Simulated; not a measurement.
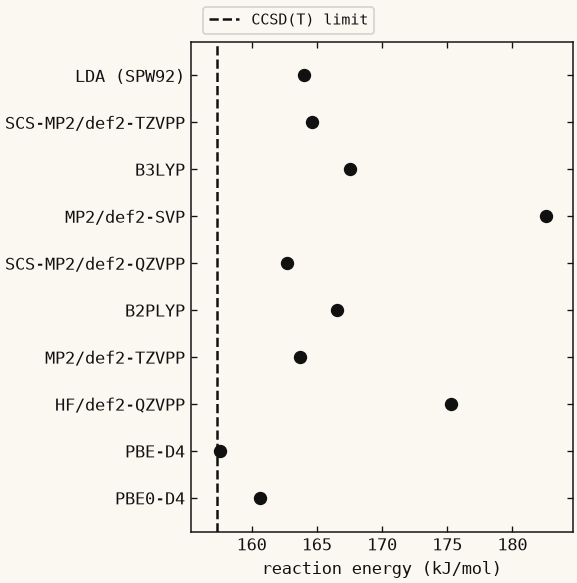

Electronic reaction energy of BH₂OCl (OBCl) + CH₃FO (OCF) → CH₃BClFO (OC(F)BCl) + H₂O (O) (SMILES in brackets) at several levels (functionals in def2-TZVPP unless a basis is named), isolated molecules at PBE0-D4 triple-zeta geometries, minima by their frequencies, no zero-point or thermal terms. The line is frozen-core CCSD(T) at the basis limit (MP2 extrapolated from triple and quadruple zeta, plus CCSD(T) less MP2 in a smaller set). B2PLYP holds a correlation term that converges slowly with the basis, so part of the distance to the limit is basis error. No dispersion term is added to B3LYP and B2PLYP. The distance of SCS-MP2/def2-TZVPP, MP2/def2-SVP, SCS-MP2/def2-QZVPP and MP2/def2-TZVPP to the limit includes basis error.

> Which level comes closest to the line (CCSD(T) limit), and which misses most?

Closest PBE-D4 (157.6 kJ/mol), against 157.4 kJ/mol; farthest MP2/def2-SVP (182.6 kJ/mol).

> What do zero-point energy and temperature add?

Zero-point change −10.9 kJ/mol; at 298.15 K and 1 bar the CCSD(T) limit plus thermal terms gives an enthalpy of reaction of 151.0 and a free energy of 150.4 kJ/mol (harmonic PBE0-D4 modes, ideal gas).

Caveats: one conformer of each flexible molecule.
